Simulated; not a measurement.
# I(V) of Hf(0001) / 4.25 Å vacuum / Hf(0001), part 2 of 2

How far does the current of Hf(0001) / 4.25 Å vacuum / Hf(0001) stay linear?

unnamed code; plane-wave DFT, PBE, PAW files; density and current solved under bias between two reservoirs (Landauer), atoms on ideal sites; PAW set soft_1 (the session's first sound run).

So far. Step 2 (Under bias): The biased cycles converged, and the potential of a lead differs from one period to the next by at most 259 meV, more than the few hundredths of an eV wanted.

## Step 4: The same junction, with changed settings: output.current_voltage.bias = [0.4, 1.2, -1.5]

The run is repeated with changed settings as a check of sensitivity.

This step: plane-wave DFT, PBE, PAW files; density and current solved under bias between two reservoirs (Landauer), atoms on ideal sites; changed: output.current_voltage.bias = [0.4, 1.2, -1.5]; PAW set soft_1.

input.yaml

```yaml
crystal:
  lattice:
    - [3.1967, 0.0, 0.0]
    - [-1.59835, 2.7684234083, 0.0]
    - [0.0, 0.0, 63.7702]
  atoms:
    - { symbol: Hf, position: [0.3333333333, 0.6666666667, 0.1097691398] }
    - { symbol: Hf, position: [0.6666666667, 0.3333333333, 0.1494255938] }
    - { symbol: Hf, position: [0.3333333333, 0.6666666667, 0.1890820477] }
    - { symbol: Hf, position: [0.6666666667, 0.3333333333, 0.2287385017] }
    - { symbol: Hf, position: [0.3333333333, 0.6666666667, 0.2683949556] }
    - { symbol: Hf, position: [0.6666666667, 0.3333333333, 0.3080514096] }
    - { symbol: Hf, position: [0.3333333333, 0.6666666667, 0.3477078635] }
    - { symbol: Hf, position: [0.6666666667, 0.3333333333, 0.3873643175] }
    - { symbol: Hf, position: [0.3333333333, 0.6666666667, 0.4270207715] }
    - { symbol: Hf, position: [0.6666666667, 0.3333333333, 0.4666772254] }
    - { symbol: Hf, position: [0.6666666667, 0.3333333333, 0.5333227746] }
    - { symbol: Hf, position: [0.3333333333, 0.6666666667, 0.5729792285] }
    - { symbol: Hf, position: [0.6666666667, 0.3333333333, 0.6126356825] }
    - { symbol: Hf, position: [0.3333333333, 0.6666666667, 0.6522921365] }
    - { symbol: Hf, position: [0.6666666667, 0.3333333333, 0.6919485904] }
    - { symbol: Hf, position: [0.3333333333, 0.6666666667, 0.7316050444] }
    - { symbol: Hf, position: [0.6666666667, 0.3333333333, 0.7712614983] }
    - { symbol: Hf, position: [0.3333333333, 0.6666666667, 0.8109179523] }
    - { symbol: Hf, position: [0.6666666667, 0.3333333333, 0.8505744062] }
    - { symbol: Hf, position: [0.3333333333, 0.6666666667, 0.8902308602] }
kpoints:
  mp_grid: { grid: [7, 7, 1] }
hamiltonian:
  xc: pbe
  pseudopotentials: { kind: paw, paw: { folder: soft_1 } }
scf:
  occupations: { method: fermi_dirac, width: 0.1 }
  max_iter: 80
output:
  current_voltage:
    leads: [[4, 6], [14, 16]]
    bias: [0.4, 1.2, -1.5]
    kmesh: [16, 16]
    de: 0.036
    electrode_ends: [9, 10]
  write_potential: true
  write_density: true
  volumetric_format: npy
```

Started as:

```console
$ dft run input.yaml --threads 4 --pin off --max-ram 15360MiB --backend cpu --events-out ev --progress --plain --runs-dir out
```

Numbers of over 12 decimals in the logs are rounded to 6 here.

Log:

```text
[...]
Crystal: 20 atoms, lattice volume = 564.355 Å³
Basis set: ecut = 420 eV, 11169 PW (Γ)
Bands: 312, of which v1, the nominal top of the filled ones, is band 260 counted from 1 (259 counted from 0)
Symmetry: 12 space group operations
[...]
k-points: 8 of 49 (time reversal used)
[...]
SCF iter   1: F=—  HF=-314446.827831 eV  |F-HF|=—  |Δ(HF+E_count)|=         —  Δρ=3.81e-2  dr2=2.24e2  ethr=3.10e-3  ⟨swp⟩=6.6  Hψ=7876  notcnv=0  defer=45
[...]
SCF iter  13: F=-314440.993951 eV  HF=-314440.993951 eV  |F-HF|=3.09e-8  |Δ(HF+E_count)|=   7.78e-8  Δρ=1.61e-6  dr2=4.27e-8  ethr=1.92e-11  ⟨swp⟩=18.8  Hψ=13215  notcnv=0
SCF 1 converged in 13 iterations: F = -314440.993951 eV  dr2 = 4.27e-8
[...]
bias +0 V, iteration  1: dr2 1.81e-1 eV, mean Fermi level 13.5603 eV
bias +0 V, iteration  2: dr2 5.67e-3 eV, mean Fermi level 13.5601 eV
bias +0 V, iteration  3: dr2 1.24e-3 eV, mean Fermi level 13.5602 eV
bias +0 V, iteration  4: dr2 8.09e-5 eV, mean Fermi level 13.5612 eV
bias +0 V, iteration  5: dr2 8.70e-6 eV, mean Fermi level 13.5612 eV
bias +0 V, iteration  6: dr2 1.36e-6 eV, mean Fermi level 13.5613 eV
bias +0 V, iteration  7: dr2 2.44e-7 eV, mean Fermi level 13.5614 eV
bias +0 V, iteration  8: dr2 3.43e-8 eV, mean Fermi level 13.5615 eV
bias +0.4 V, iteration  1: dr2 2.12e2 eV, mean Fermi level 13.5397 eV
bias +0.4 V, iteration  2: dr2 1.69e1 eV, mean Fermi level 13.5595 eV
bias +0.4 V, iteration  3: dr2 1.66e0 eV, mean Fermi level 13.5641 eV
bias +0.4 V, iteration  4: dr2 1.56e-2 eV, mean Fermi level 13.5639 eV
bias +0.4 V, iteration  5: dr2 3.17e-4 eV, mean Fermi level 13.5639 eV
bias +0.4 V, iteration  6: dr2 1.32e-4 eV, mean Fermi level 13.5638 eV
bias +0.4 V, iteration  7: dr2 7.22e-6 eV, mean Fermi level 13.5639 eV
bias +0.4 V, iteration  8: dr2 3.95e-6 eV, mean Fermi level 13.5639 eV
bias +0.4 V, iteration  9: dr2 7.81e-7 eV, mean Fermi level 13.5639 eV
bias +0.4 V, iteration 10: dr2 7.93e-8 eV, mean Fermi level 13.5639 eV
bias +1.2 V, iteration  1: dr2 2.38e2 eV, mean Fermi level 13.5289 eV
bias +1.2 V, iteration  2: dr2 2.76e1 eV, mean Fermi level 13.5559 eV
bias +1.2 V, iteration  3: dr2 8.48e0 eV, mean Fermi level 13.5571 eV
bias +1.2 V, iteration  4: dr2 5.54e-1 eV, mean Fermi level 13.5580 eV
bias +1.2 V, iteration  5: dr2 9.61e-2 eV, mean Fermi level 13.5593 eV
bias +1.2 V, iteration  6: dr2 8.88e-3 eV, mean Fermi level 13.5583 eV
bias +1.2 V, iteration  7: dr2 1.06e-3 eV, mean Fermi level 13.5583 eV
bias +1.2 V, iteration  8: dr2 2.71e-4 eV, mean Fermi level 13.5581 eV
bias +1.2 V, iteration  9: dr2 1.02e-4 eV, mean Fermi level 13.5581 eV
bias +1.2 V, iteration 10: dr2 1.07e-5 eV, mean Fermi level 13.5581 eV
bias +1.2 V, iteration 11: dr2 2.73e-6 eV, mean Fermi level 13.5581 eV
bias +1.2 V, iteration 12: dr2 3.20e-7 eV, mean Fermi level 13.5581 eV
bias +1.2 V, iteration 13: dr2 7.82e-8 eV, mean Fermi level 13.5581 eV
bias -1.5 V, iteration  1: dr2 1.14e1 eV, mean Fermi level 13.5256 eV
bias -1.5 V, iteration  2: dr2 1.36e0 eV, mean Fermi level 13.5425 eV
bias -1.5 V, iteration  3: dr2 1.31e0 eV, mean Fermi level 13.5437 eV
bias -1.5 V, iteration  4: dr2 8.84e-2 eV, mean Fermi level 13.5460 eV
bias -1.5 V, iteration  5: dr2 4.01e-2 eV, mean Fermi level 13.5457 eV
bias -1.5 V, iteration  6: dr2 5.25e-3 eV, mean Fermi level 13.5462 eV
bias -1.5 V, iteration  7: dr2 2.66e-3 eV, mean Fermi level 13.5458 eV
bias -1.5 V, iteration  8: dr2 7.39e-5 eV, mean Fermi level 13.5458 eV
bias -1.5 V, iteration  9: dr2 2.20e-5 eV, mean Fermi level 13.5458 eV
bias -1.5 V, iteration 10: dr2 2.84e-6 eV, mean Fermi level 13.5458 eV
bias -1.5 V, iteration 11: dr2 1.04e-6 eV, mean Fermi level 13.5458 eV
bias -1.5 V, iteration 12: dr2 2.24e-7 eV, mean Fermi level 13.5458 eV
bias -1.5 V, iteration 13: dr2 2.51e-8 eV, mean Fermi level 13.5458 eV
transmission: 102 of 1020 steps passed
transmission: 204 of 1020 steps passed
[...]
transmission: 1020 of 1020 steps passed
[...]
SCF converged after 13 iterations
Free energy (F): -314440.993951 eV
[...]
Internal energy: -314440.289313 eV  (E = F + TS)
E sigma→0 (E₀):  -314440.641632 eV
Entropy (-TS):   -0.704638 eV (-35.232 meV/atom)
Fermi energy:    13.567133 eV
[...]
--- Band table (eV; the first three rows and the last of 8) ---
  k-point 0: bands = [... 256 lower, 14.5023, 14.5417, 14.5417, 14.5423, 14.5423, 14.5511, 14.5511, 14.5513, ... 48 higher]
  k-point 1: bands = [... 256 lower, 13.8233, 13.8929, 13.9335, 14.0029, 14.0075, 14.1178, 14.1225, 14.2646, ... 48 higher]
  k-point 2: bands = [... 256 lower, 13.0484, 13.0655, 13.2324, 13.4690, 13.4693, 13.7277, 13.9075, 13.9678, ... 48 higher]
  k-point 7: bands = [... 256 lower, 12.7400, 12.7824, 13.1792, 13.2211, 13.2270, 13.3038, 13.3375, 13.4261, ... 48 higher]
--- Current–voltage curve ---
[...]
electrodes : end at 29.76 and 34.01 Å
  density    : 383 bands, filled at a thermal energy of 1.000e-1 eV; current at 300 K
[...]
-1.5    -1.3548e-5          -1.1299e-5           -1.3564e-5       2.8138e-7     -1.162           3.47e-3          235.5   13
  At 0 V the conductance is 1.2439e-5 S, 1.4056e14 S/m².
```

Wall time 28 min (4 threads of Arm Neoverse V1, shared host); peak memory 4.7 GiB; 1.8 h of CPU time.

This step gave:

```yaml
conductance_at_0_v_per_cell: 0.1605 G₀
current_at_0p4_v: 2.74e-6 A
voltage_drop_at_0p4_v: 0.3223 V
current_at_1p2_v: 8.72e-6 A
voltage_drop_at_1p2_v: 0.9507 V
current_at_minus_1p5_v: -1.35e-5 A
voltage_drop_at_minus_1p5_v: -1.162 V
i_v_at_the_lowest_positive_bias_per_cell: 0.08827 G₀
```

Cell area 8.850 Å². The current through one cell, I by bias:

```
bias (V)  current through one cell, I (μA)
   -1.50                             -13.5
    0.00                                 0
    0.40                              2.74
    1.20                              8.72
```

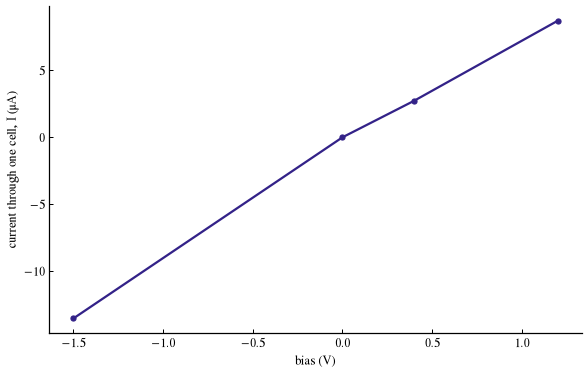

Current through one cell, I against bias.

Curves for up to five of the biases; the window between the two Fermi levels is ±V/2. The transmission per spin, zone mean by energy, zero at the mean Fermi level; read off at these points:

```
energy (eV)    0 V   0.4 V   1.2 V   -1.5 V
      -1.00      -       -       -  0.00807
      -0.80      -       -  0.0246   0.0546
      -0.60      -       -  0.0587   0.0866
      -0.40      -  0.0251   0.107    0.116
      -0.20  0.159  0.0274   0.127    0.211
      -0.11  0.160  0.0777   0.119    0.278
      -0.07  0.180  0.0727   0.137    0.230
      -0.04  0.168  0.0769   0.182    0.212
       0.00  0.162  0.0887   0.172    0.223
       0.20  0.188   0.107   0.103    0.101
       0.40      -   0.137  0.0500   0.0722
       0.60      -       -  0.0275   0.0451
       0.80      -       -  0.0583   0.0591
       1.00      -       -       -   0.0833
```

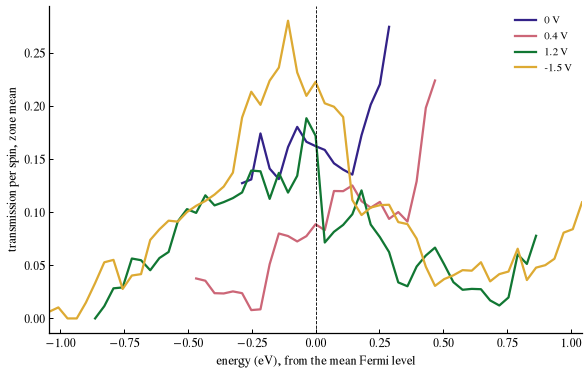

Transmission per spin, zone mean, plotted against energy.

Open channels of the leads at 0 V, zone mean against energy, zero at the Fermi level:

```
energy (eV)  channels left  channels right
     -0.288          0.539           0.539
     -0.252          0.492           0.492
     -0.216          0.633           0.633
     -0.180          0.492           0.492
     -0.144          0.562           0.562
     -0.108          0.656           0.656
     -0.072          0.656           0.656
     -0.036          0.656           0.656
      0.000          0.711           0.711
      0.036          0.711           0.711
      0.072          0.711           0.711
      0.108          0.734           0.734
      0.144          0.734           0.734
      0.180          0.824           0.824
      0.216          0.828           0.828
      0.252          0.898           0.898
      0.288           1.04            1.04
```

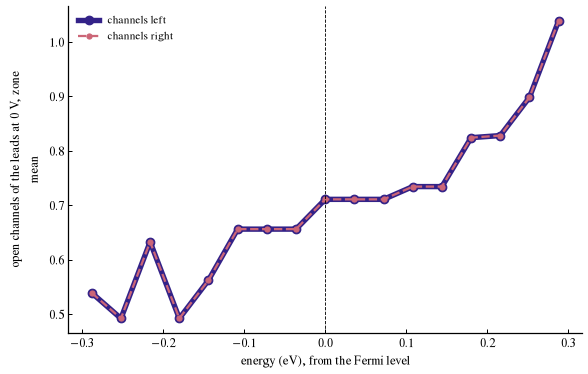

Open channels of the leads at 0 V, zone mean, plotted against energy.

The Hartree potential energy less that at 0 V, planar mean by z:

```
z (Å)  0.4 V (eV)  1.2 V (eV)  -1.5 V (eV)
    0    -0.00148    -0.00464      -0.0137
    5       0.202       0.598       -0.765
   10       0.202       0.596       -0.764
   15       0.197       0.580       -0.738
   20       0.180       0.513       -0.617
   25       0.149       0.451       -0.527
   30      0.0395       0.196       -0.149
   35     -0.0866      -0.229        0.386
   40      -0.144      -0.429        0.605
   45      -0.172      -0.521        0.666
   50      -0.194      -0.592        0.726
   55      -0.199      -0.605        0.735
   60      -0.164      -0.490        0.592
```

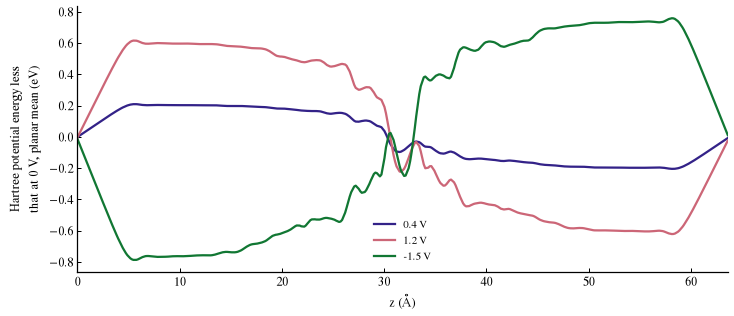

Hartree potential energy less that at 0 V, planar mean, plotted against z.

The currents are -1.35e-5 A at -1.5 V, 2.74e-6 A at 0.4 V and 8.72e-6 A at 1.2 V.

## Step 5: What came out

* conductance at 0 V: 1.4e14 S/m²
* current density at 0.3 V: 2.89e13 A/m²
* current density at 0.6 V: 2.89e13 A/m²
* current density at 1 V: 6.52e13 A/m²
* current density at 1.5 V: 1.52e14 A/m²
* current density at 2 V: 2.24e14 A/m²
* voltage drop at 2 V: 1.57 V

In words: The junction passes 2.2e14 A/m² at 2 V and has a conductance of 1.4e14 S/m² at 0 V. With 0.16 G0 per surface cell the junction lies between tunnelling and contact. 78.3 % of the bias falls between the cuts in the two leads at 2 V, the rest at the reservoirs. I/V changes by a factor of 1.2 from 0.3 to 2 V: the curve is uneven. I/V reads 1, 0.50, 0.68, 1.0 and 1.2 of its value at 0.3 V along the sweep, and the conductance at 0 V is 1.5 of it. The conductance at 0 V is 1.5 times I/V at 0.3 V: the 0 V transmission averaged over ±0.15 eV is 0.15; the step from there to 0.11 is the change of the transmission under bias. At such a bias the atoms are still frozen at their places and the functional is that of the ground state; both are approximations. The leads' potential fails to repeat by up to 259 meV, more than the few hundredths of an eV wanted. On every other k-point the current differs by up to 47 % (at 0.6 V), so the mesh isn't converged. Spin-orbit coupling is left out, which matters for Hf.

[Logs are printed without paths, hosts, clocks, repeated set-up lines and the standing remarks that a program may print on its own settings, such as how far it seeks lower states.]

[Hosts, paths, dates, database ids (printed as entryN), source tags and the programs' standing remarks are cut or masked in the printed files.]
